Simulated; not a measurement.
# Scatterers in a linear Na chain, part 5 of 6

Aim: how strongly do single defects scatter electrons in this chain?

DFT LDA, plane waves, PAW; relaxation of a chain's period (the session's first sound run).

So far, conductance of the junction (G₀): step 5 (transmission, 13 atoms, spin none) 0.999; step 8 (transmission, 14 atoms, spin none) 0.304.

**10. Relaxation of the scattering region, 12 atoms, spin collinear, defect one Na replaced by La**

This step: DFT LDA, plane waves, PAW; relaxation of a junction in a chain, ends held.

System of this step: linear Na chain, one Na replaced by La. The cell holds 12 atoms: 11 Na and 1 La. Cell: a = 7.500 Å, b = 7.500 Å, c = 39.855 Å, α = 90.0°, β = 90.0°, γ = 90.0°. Regions: held atoms, 7 atoms (7 Na); free atoms, 5 atoms (4 Na and 1 La). Vacuum lies along a and b. The structure's axis is c.

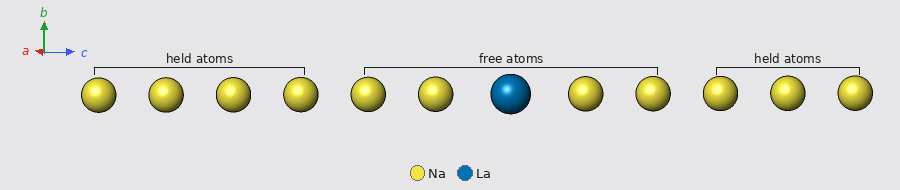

The cell of this step (sodium yellow, lanthanum blue).

5 atoms at the defect are free to relax, while 7 stay where the perfect chain has them, so that the ends still repeat as a lead.

Contents of input.yaml:

```yaml
crystal:
  lattice:
    - [7.5, 0.0, 0.0]
    - [0.0, 7.5, 0.0]
    - [0.0, 0.0, 39.8548365149]
  atoms:
    - { symbol: Na, position: [0.5, 0.5, 0.0] }
    - { symbol: Na, position: [0.5, 0.5, 0.081790233] }
    - { symbol: Na, position: [0.5, 0.5, 0.163580467] }
    - { symbol: Na, position: [0.5, 0.5, 0.2453707] }
    - { symbol: Na, position: [0.5, 0.5, 0.327160933] }
    - { symbol: Na, position: [0.5, 0.5, 0.408951166] }
    - { symbol: La, position: [0.5, 0.5, 0.5], spin: 1.0 }
    - { symbol: Na, position: [0.5, 0.5, 0.591048834] }
    - { symbol: Na, position: [0.5, 0.5, 0.672839067] }
    - { symbol: Na, position: [0.5, 0.5, 0.7546293] }
    - { symbol: Na, position: [0.5, 0.5, 0.836419533] }
    - { symbol: Na, position: [0.5, 0.5, 0.918209767] }
magnetization:
  spin_polarized: true
kpoints:
  mp_grid: { grid: [1, 1, 2] }
scf:
  occupations: { method: fermi_dirac, width: 0.05 }
hamiltonian:
  xc: lda
relax:
  constraints: [{ sites: [0, 1, 2, 3, 9, 10, 11] }]
  f_tol: 0.03
  max_steps: 40
```

Command:

```console
$ dft run input.yaml --threads 4 --pin off --max-ram 8192MiB --backend cpu --events-out ev --progress --plain --runs-dir out
```

Numbers of over 12 decimals in the logs are rounded to 6 here.

Log:

```text
[...]
Crystal: 12 atoms, lattice volume = 2241.835 Å³
Basis set: ecut = 420 eV, 43885 PW (Γ)
Bands: 68, of which v1, the nominal top of the filled ones, is band 55 counted from 1 (54 counted from 0)
Symmetry: 16 space group operations
[...]
k-points: 2
[...]
Starting moments: Σ|m| = 1 μB on 1 of 12 sites
[...]
SCF iter   1: F=—  HF=-22201.173783 eV  |F-HF|=—  |Δ(HF+E_count)|=         —  Δρ=7.87e-2 (↑7.87e-2 ↓1.00e-2)  dr2=4.05e2  dr2_m=2.45e1  M=5.169 μB ∫|m|=5.238 μB  β_m=0.30  ethr=3.10e-3  ⟨swp⟩=7.8  Hψ=916  notcnv=0
[...]
spin=Collinear: LDOS preconditioning applied to the charge; magnetization (m = ρ↑ − ρ↓) channel mixes plain (no charge-response kernel on spin).
SCF iter   2: F=—  HF=-22201.798745 eV  |F-HF|=—  |Δ(HF+E_count)|=   6.25e-1  Δρ=8.03e-2 (↑8.03e-2 ↓9.81e-3)  dr2=4.52e2  dr2_m=2.57e1  M=6.973 μB ∫|m|=7.009 μB  β_m=0.65  ethr=3.10e-3  ⟨swp⟩=2.0  Hψ=341  notcnv=0
[...]
SCF iter  51: F=—  HF=-22198.839302 eV  |F-HF|=—  |Δ(HF+E_count)|=   1.91e-3  Δρ=3.98e-4 (↑7.91e-6 ↓3.98e-4)  dr2=6.98e-3  dr2_m=8.19e-4  M=-1.593 μB ∫|m|=1.776 μB  β_m=0.95  ethr=4.79e-11  ⟨swp⟩=21.5  Hψ=4387  notcnv=0  defer=12
automatic band count: the SCF goes on with 80 bands, as 68 were too few: the levels above may hold too much charge
SCF iter  52: F=—  HF=-22198.839287 eV  |F-HF|=—  |Δ(HF+E_count)|=   1.46e-5  Δρ=6.90e-4 (↑1.07e-4 ↓6.90e-4)  dr2=8.80e-3  dr2_m=3.10e-3  M=-1.562 μB ∫|m|=1.747 μB  β_m=0.36  ethr=4.79e-11  ⟨swp⟩=6.0  Hψ=1197  notcnv=0  defer=12
[...]
SCF iter  59: F=-22198.839187 eV  HF=-22198.839187 eV  |F-HF|=1.69e-7  |Δ(HF+E_count)|=   5.72e-8  Δρ=1.65e-6 (↑1.01e-7 ↓1.65e-6)  dr2=2.02e-7  dr2_m=1.44e-8  M=-1.572 μB ∫|m|=1.755 μB  ethr=4.79e-11  ⟨swp⟩=1.0  Hψ=952  notcnv=0
at 1 of the mixer's solves, the last at iteration 34, it left a direction of its history that read negative out of its fit and stepped the other way along it
SCF 1 converged in 59 iterations: F = -22198.839187 eV  dr2 = 2.02e-7
[...]
relax step   1: F+E_penalty+E_count = -22198.83918721 eV  Δ(F+E_penalty+E_count) = +0.000e0 eV  max|allowed force component| = 5.433e-2 eV/Å  Δτ_max = 0.0000 Å  (59 SCF iters, dr2 threshold 2.25e-5 eV, accepted)
Bands: 80, of which v1, the nominal top of the filled ones, is band 55 counted from 1 (54 counted from 0)
[...]
Starting moments: Σ|m| = 1 μB on 1 of 12 sites; this step starts from the density that it was given
[...]
SCF iter   9: F=-22198.840344 eV  HF=-22198.840344 eV  |F-HF|=2.43e-9  |Δ(HF+E_count)|=   2.54e-9  Δρ=1.84e-7 (↑6.40e-8 ↓1.84e-7)  dr2=3.13e-9  dr2_m=1.70e-10  M=-1.570 μB ∫|m|=1.754 μB  ethr=1.61e-11  ⟨swp⟩=1.5  Hψ=833  notcnv=0
SCF 2 converged in 9 iterations: F = -22198.840344 eV  dr2 = 3.13e-9
[...]
relax step   2: F+E_penalty+E_count = -22198.84034361 eV  Δ(F+E_penalty+E_count) = -1.156e-3 eV  max|allowed force component| = 4.274e-2 eV/Å  Δτ_max = 0.0106 Å  (9 SCF iters, accepted)
SCF iter   1: F=—  HF=-22198.842701 eV  |F-HF|=—  |Δ(HF+E_count)|=         —  Δρ=2.86e-4 (↑6.51e-5 ↓2.86e-4)  dr2=7.17e-3  dr2_m=3.76e-4  M=-1.548 μB ∫|m|=1.730 μB  β_m=0.65  ethr=6.48e-5  ⟨swp⟩=3.5  Hψ=567  notcnv=0  defer=19
[...]
SCF iter  12: F=-22198.842266 eV  HF=-22198.842266 eV  |F-HF|=6.10e-9  |Δ(HF+E_count)|=  6.18e-10  Δρ=2.08e-7 (↑3.40e-8 ↓2.08e-7)  dr2=7.12e-9  dr2_m=2.36e-10  M=-1.562 μB ∫|m|=1.749 μB  ethr=1.26e-11  ⟨swp⟩=2.0  Hψ=740  notcnv=0
SCF 3 converged in 12 iterations: F = -22198.842266 eV  dr2 = 7.12e-9
relax step   3: F+E_penalty+E_count = -22198.84226558 eV  Δ(F+E_penalty+E_count) = -1.922e-3 eV  max|allowed force component| = 1.878e-3 eV/Å  Δτ_max = 0.0389 Å  (12 SCF iters, accepted)
[...]
SCF converged after 12 iterations
Magnetization: -1.5619 μB (54.2190 up, 55.7810 down)
Absolute magnetization: 1.7499 μB (∫|ρ↑−ρ↓|, with the PAW one-centre terms)
[...]
Per-site moments (μB) at R_I (Å): [(0.00387237, 1.344641), (-0.00380693, 1.344641), (0.00426467, 1.344641), (-0.00440458, 1.331045), (0.00512687, 1.331045), (-0.020539, 1.337808), (-0.849704, 1.517283), (-0.020539, 1.337808), (0.00512687, 1.331045), (-0.00440458, 1.331045), (0.00426467, 1.344641), (-0.00380693, 1.344641)]
Free energy (F): -22198.842266 eV
[...]
Internal energy: -22198.693232 eV  (E = F + TS)
E sigma→0 (E₀):  -22198.767749 eV
Entropy (-TS):   -0.149033 eV (-12.419 meV/atom)
Fermi energy:    -2.138711 eV
[...]
--- Forces (eV/Å), atoms counted from 1 ---
  atom   1  Na    -0.00000000    -0.00000000     0.00000000
  atom   2  Na    -0.00000000     0.00000000     0.00019953
  atom   3  Na    -0.00000000    -0.00000000    -0.00087907
  atom   4  Na    -0.00000000     0.00000000    -0.01762170
  atom   5  Na    -0.00000000     0.00000000     0.00045265
  atom   6  Na     0.00000000    -0.00000000    -0.00187820
  atom   7  La     0.00000000    -0.00000000     0.00000000
  atom   8  Na     0.00000000    -0.00000000     0.00187820
  atom   9  Na    -0.00000000     0.00000000    -0.00045265
  atom  10  Na     0.00000000     0.00000000     0.01762170
  atom  11  Na    -0.00000000    -0.00000000     0.00087907
  atom  12  Na    -0.00000000     0.00000000    -0.00019953
  max |Σ_I F_I| component: 1.08e-19 eV/Å
--- Band table (eV) ---
  k-point 0 ↑: bands = [... 51 lower, -2.7016, -2.6464, -2.2127, -2.1608, -1.7598, -1.7350, -1.7167, -1.6992, ... 21 higher]
  k-point 1 ↑: bands = [... 51 lower, -2.8179, -2.4773, -2.4289, -1.9215, -1.8585, -1.7598, -1.7167, -1.6992, ... 21 higher]
  k-point 0 ↓: bands = [... 51 lower, -2.7330, -2.6590, -2.3985, -2.2046, -2.1607, -2.1140, -1.9862, -1.9862, ... 21 higher]
  k-point 1 ↓: bands = [... 51 lower, -2.8255, -2.5339, -2.4486, -2.3360, -2.1140, -1.9862, -1.9862, -1.9750, ... 21 higher]
--- Relaxed structure (3 steps of the walk, 3 accepted, 0 SCFs on fresh bases) ---
  F+E_penalty+E_count = -22198.84226558 eV   max|allowed force component| = 1.878e-3 eV/Å
  atoms:
    - { symbol: Na, position: [0.5, 0.5, 0.0] }
    - { symbol: Na, position: [0.5, 0.5, 0.081790] }
    - { symbol: Na, position: [0.5, 0.5, 0.163580] }
    - { symbol: Na, position: [0.5, 0.5, 0.245371] }
    - { symbol: Na, position: [0.5, 0.5, 0.326334] }
    - { symbol: Na, position: [0.5, 0.5, 0.407709] }
    - { symbol: La, position: [0.5, 0.5, 0.500000] }
    - { symbol: Na, position: [0.5, 0.5, 0.592291] }
    - { symbol: Na, position: [0.5, 0.5, 0.673666] }
    - { symbol: Na, position: [0.5, 0.5, 0.754629] }
    - { symbol: Na, position: [0.5, 0.5, 0.836420] }
    - { symbol: Na, position: [0.5, 0.5, 0.918210] }
```

Wall time 77 s (4 threads of Intel Xeon Platinum 8488C (Sapphire Rapids), shared host); peak memory 3.1 GiB; 4.4 min of CPU time.

Step by step:

| step | energy less that of the first step (eV) | largest force component (eV/Å) |
| --- | --- | --- |
| 1 | 0.0000 | 0.0543 |
| 2 | -0.0012 | 0.0427 |
| 3 | -0.0031 | 0.0019 |

Forces are held to the 16 operations that the run works with; a distortion that breaks them can't arise in this run.

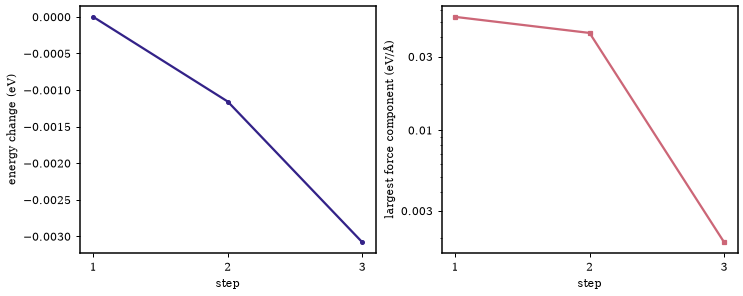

Energy and largest force along the relaxation.

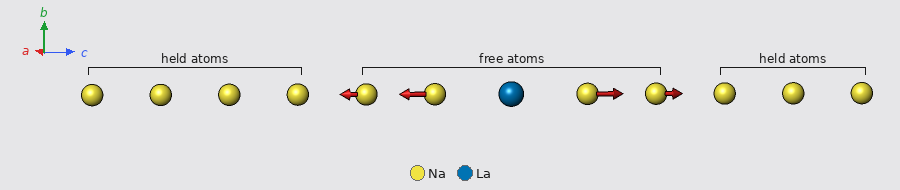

Displacements in the relaxation, exaggerated; the longest in the cell stands for 0.05 Å.

The atoms that moved most (Å):

| atom | dx | dy | dz | length |
| --- | --- | --- | --- | --- |
| Na6 | 0.000 | 0.000 | -0.050 | 0.050 |
| Na8 | 0.000 | 0.000 | 0.050 | 0.050 |
| Na5 | 0.000 | 0.000 | -0.033 | 0.033 |
| Na9 | 0.000 | 0.000 | 0.033 | 0.033 |

Numbers from this step:

- energy at zero smearing: -22198.7677 eV
- total moment: -1.562 μB
- absolute moment: 1.750 μB

Site moment by atom:

| atom | site moment (μB) |
| --- | --- |
| Na1 | 0.004 |
| Na2 | -0.004 |
| Na3 | 0.004 |
| Na4 | -0.004 |
| Na5 | 0.005 |
| Na6 | -0.021 |
| La7 | -0.850 |
| Na8 | -0.021 |
| Na9 | 0.005 |
| Na10 | -0.004 |
| Na11 | 0.004 |
| Na12 | -0.004 |

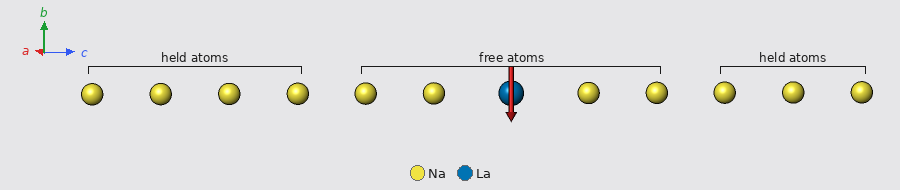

Site moment as arrows, the longest 0.850 μB. Up and down stand for the sign. Arrows give size and sign along the axis of quantisation, drawn up and down the page.

The largest force component on a free atom ends at 0.002 eV/Å, under the limit of 0.03. La ends nearest to Na at 3.68 Å and Na at 3.68 Å; its sphere holds -0.85 μB.

**11. The open system, 12 atoms, spin collinear**

This step: DFT LDA, plane waves, PAW; transmission of a junction in a chain.

The transmission is computed for this geometry, now with spin, unlike the transmission run before, since moments are present or seeded here.

Contents of input.yaml:

```yaml
crystal:
  lattice:
    - [7.5, 0.0, 0.0]
    - [0.0, 7.5, 0.0]
    - [0.0, 0.0, 39.8548365149]
  atoms:
    - { symbol: Na, position: [0.5, 0.5, 0.0] }
    - { symbol: Na, position: [0.5, 0.5, 0.081790233] }
    - { symbol: Na, position: [0.5, 0.5, 0.163580467] }
    - { symbol: Na, position: [0.5, 0.5, 0.2453707] }
    - { symbol: Na, position: [0.5, 0.5, 0.3263339439] }
    - { symbol: Na, position: [0.5, 0.5, 0.4077085135] }
    - { symbol: La, position: [0.5, 0.5, 0.5], spin: -0.85 }
    - { symbol: Na, position: [0.5, 0.5, 0.5922914865] }
    - { symbol: Na, position: [0.5, 0.5, 0.6736660561] }
    - { symbol: Na, position: [0.5, 0.5, 0.7546293] }
    - { symbol: Na, position: [0.5, 0.5, 0.836419533] }
    - { symbol: Na, position: [0.5, 0.5, 0.918209767] }
magnetization:
  spin_polarized: true
kpoints:
  mp_grid: { grid: [1, 1, 4] }
scf:
  occupations: { method: fermi_dirac, width: 0.05 }
hamiltonian:
  xc: lda
output:
  transmission:
    e_range: [-2, 2]
    de: 0.035
    kmesh: [1, 1]
    reduced_basis: true
    leads: [[11, 0]]
  dos: { projected: true, e_range: [-4, 3] }
  write_potential: true
  write_density: true
  volumetric_format: npy
```

Log:

```text
La: projections on atomic orbitals take those of the free atom [Kr 4d10] 4f0 5s2 5p6 5d1 6s2, of charge +0.00 (hamiltonian.pseudopotentials.projection_atoms); the dataset's partial waves leave at most 1.9e-5 of an orbital's norm unspanned inside its sphere
[...]
Crystal: 12 atoms, lattice volume = 2241.835 Å³
Basis set: ecut = 420 eV, 43885 PW (Γ)
Bands: 68, of which v1, the nominal top of the filled ones, is band 55 counted from 1 (54 counted from 0)
Symmetry: 16 space group operations
[...]
k-points: 3 of 4
[...]
Starting moments: Σ|m| = 0.85 μB on 1 of 12 sites
[...]
SCF iter   1: F=—  HF=-22201.192359 eV  |F-HF|=—  |Δ(HF+E_count)|=         —  Δρ=7.54e-2 (↑1.14e-2 ↓7.54e-2)  dr2=3.84e2  dr2_m=2.13e1  M=-4.779 μB ∫|m|=4.831 μB  β_m=0.30  ethr=3.10e-3  ⟨swp⟩=9.0  Hψ=1426  notcnv=0
[...]
SCF iter  27: F=-22198.843793 eV  HF=-22198.843793 eV  |F-HF|=2.05e-9  |Δ(HF+E_count)|=   3.73e-9  Δρ=2.34e-7 (↑6.52e-8 ↓2.34e-7)  dr2=2.50e-9  dr2_m=4.06e-10  M=-1.584 μB ∫|m|=1.745 μB  ethr=7.11e-12  ⟨swp⟩=25.7  Hψ=2195  notcnv=0
SCF 1 converged in 27 iterations: F = -22198.843793 eV  dr2 = 2.50e-9
[...]
transmission: 102 of 612 steps passed
transmission: 153 of 612 steps passed
[...]
transmission: 612 of 612 steps passed
SCF converged after 27 iterations
Magnetization: -1.5837 μB (54.2081 up, 55.7919 down)
Absolute magnetization: 1.7467 μB (∫|ρ↑−ρ↓|, with the PAW one-centre terms)
[...]
Per-site moments (μB) at R_I (Å): [(0.00322284, 1.344641), (-0.00346, 1.344641), (0.0036173, 1.344641), (-0.0040847, 1.331045), (0.00452608, 1.331045), (-0.020283, 1.337808), (-0.854912, 1.517283), (-0.020283, 1.337808), (0.00452608, 1.331045), (-0.0040847, 1.331045), (0.0036173, 1.344641), (-0.00346, 1.344641)]
Free energy (F): -22198.843793 eV
[...]
Internal energy: -22198.701785 eV  (E = F + TS)
E sigma→0 (E₀):  -22198.772789 eV
Entropy (-TS):   -0.142008 eV (-11.834 meV/atom)
Fermi energy:    -2.123351 eV
[...]
--- Band table (eV; the first three rows and the last of 6) ---
  k-point 0 ↑: bands = [... 51 lower, -2.7016, -2.6467, -2.2111, -2.1611, -1.7443, -1.7218, -1.6997, -1.6827, ... 21 higher]
  k-point 1 ↑: bands = [... 51 lower, -2.7658, -2.5687, -2.3248, -2.0387, -1.7613, -1.7443, -1.6997, -1.6827, ... 21 higher]
  k-point 2 ↑: bands = [... 51 lower, -2.8186, -2.4771, -2.4288, -1.9170, -1.8580, -1.7443, -1.6997, -1.6827, ... 21 higher]
  k-point 2 ↓: bands = [... 51 lower, -2.8267, -2.5331, -2.4491, -2.3267, -2.1014, -1.9700, -1.9700, -1.9654, ... 21 higher]
--- Transmission ---
  basis      : 497 plane waves across, 51 finite elements along
  points     : 1, standing for a mesh of 1 x 1
[...]
filled         : 1.9 meV over the level at which it is neutral
    channels       : 1.000000e0 up, 1.000000e0 down
[...]
junction   : crystal 0 to crystal 0, 1.63 to 38.22 Å
    transmission   : 9.298838e-1 up, 9.365571e-1 down
    error estimate : 1.596902e-4 up, 1.420937e-4 down from the reduction of the transverse basis, at the most 5.705604e-4 at -0.845000 eV
    conductance    : 1.2803e14 S/m² at 300 K (1.2802e14 on every other energy)
[...]
resistance     : 5.5074e-4 Ω µm² beyond half of each lead's own
```

Elapsed: 71 s, on 4 threads; peak memory 3.6 GiB; 4.4 min of CPU time.

Numbers from this step:

- energy at zero smearing: -22198.7728 eV
- total moment: -1.584 μB
- absolute moment: 1.747 μB
- transmission at the energy nearest the Fermi level, spin up: 0.9299
- transmission at the energy nearest the Fermi level, spin down: 0.9366
- channels at the energy nearest the Fermi level, spin up: 1
- channels at the energy nearest the Fermi level, spin down: 1
- step of the lead's Hamiltonian: 13.1 meV
- conductance of the junction: 0.9295 G₀

Transmission against energy, zero at the Fermi level:

| energy (eV) | spin up | spin down |
| --- | --- | --- |
| -2.0000 | 0 | 0 |
| -1.7550 | 0 | 0 |
| -1.5100 | 0 | 0 |
| -1.2650 | 0 | 0 |
| -0.9850 | 0 | 0 |
| -0.7400 | 0.681 | 0.520 |
| -0.4950 | 0.853 | 0.683 |
| -0.2500 | 0.916 | 0.0134 |
| -0.0050 | 0.930 | 0.937 |
| 0.0650 | 0.932 | 0.925 |
| 0.2400 | 0.901 | 0.915 |
| 0.3450 | 0.744 | 1.000 |
| 0.4850 | 0.0600 | 0.993 |
| 0.5900 | 0.966 | 0.987 |
| 0.7650 | 0.950 | 0.975 |
| 1.0100 | 0.953 | 0.956 |
| 1.2550 | 0.944 | 0.930 |
| 1.5000 | 0.926 | 0.897 |
| 1.7450 | 0.901 | 0.852 |

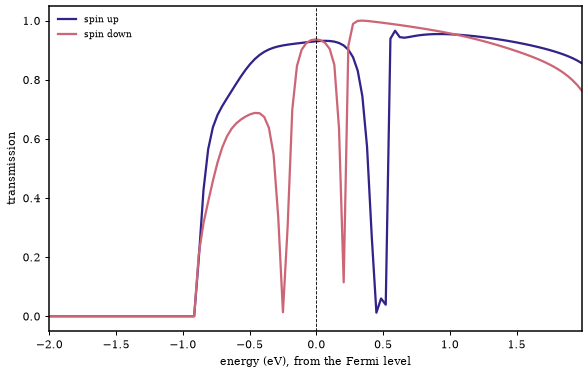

Transmission against energy.

Table of open channels of the lead by energy, zero at the Fermi level:

| energy (eV) | spin up | spin down |
| --- | --- | --- |
| -0.9850 | 0 | 0 |
| -0.7400 | 1 | 1 |
| -0.4950 | 1 | 1 |
| -0.2500 | 1 | 1 |
| -0.0050 | 1 | 1 |
| 0.2400 | 1 | 1 |
| 0.4850 | 1 | 1 |
| 0.7650 | 1 | 1 |
| 1.0100 | 1 | 1 |
| 1.2550 | 1 | 1 |
| 1.5000 | 1 | 1 |
| 1.7450 | 1 | 1 |

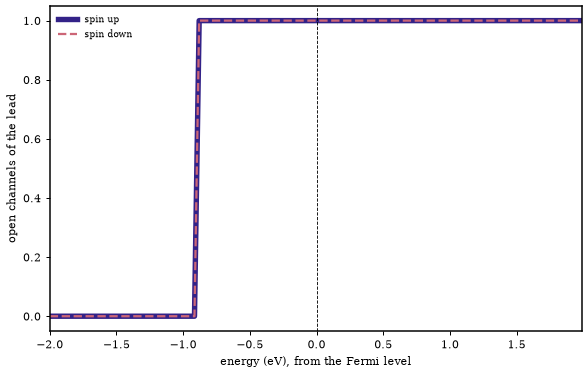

Open channels of the lead against energy.

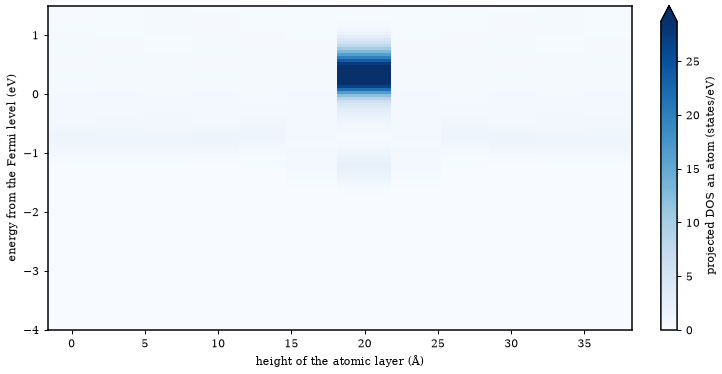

Projected DOS an atom over height of the atomic layer and energy from the Fermi level. Layers: Na Na Na Na Na Na La Na Na Na Na Na (hydrogen named only where alone); broadened by a Gaussian of 0.15 eV, since few k-points sample the long cell.

Site moment by atom:

| atom | site moment (μB) |
| --- | --- |
| Na1 | 0.003 |
| Na2 | -0.003 |
| Na3 | 0.004 |
| Na4 | -0.004 |
| Na5 | 0.005 |
| Na6 | -0.020 |
| La7 | -0.855 |
| Na8 | -0.020 |
| Na9 | 0.005 |
| Na10 | -0.004 |
| Na11 | 0.004 |
| Na12 | -0.003 |

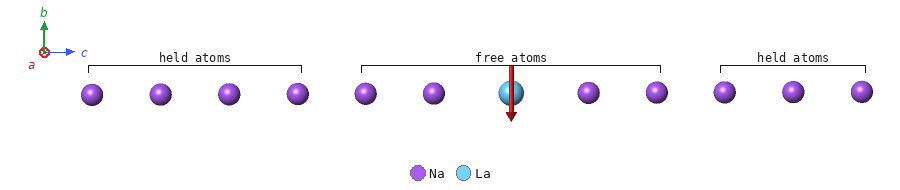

Site moment as arrows, the longest 0.855 μB. Up and down stand for the sign. Arrows give size and sign along the axis of quantisation, drawn up and down the page.

The conductance is 0.929 G₀, with 1 spin-up and 1 spin-down channels open in the lead. The lead's Hamiltonian steps by 13.1 meV, which the program lets pass, though it counts in the error estimate.

(Part 5 of 6 ends here.)

[Logs are printed without paths, hosts, clocks, repeated set-up lines and the standing remarks that a program may print on its own settings, such as how far it seeks lower states.]

[Hosts, paths, dates, database ids (printed as entryN), source tags and the programs' standing remarks are cut or masked in the printed files.]
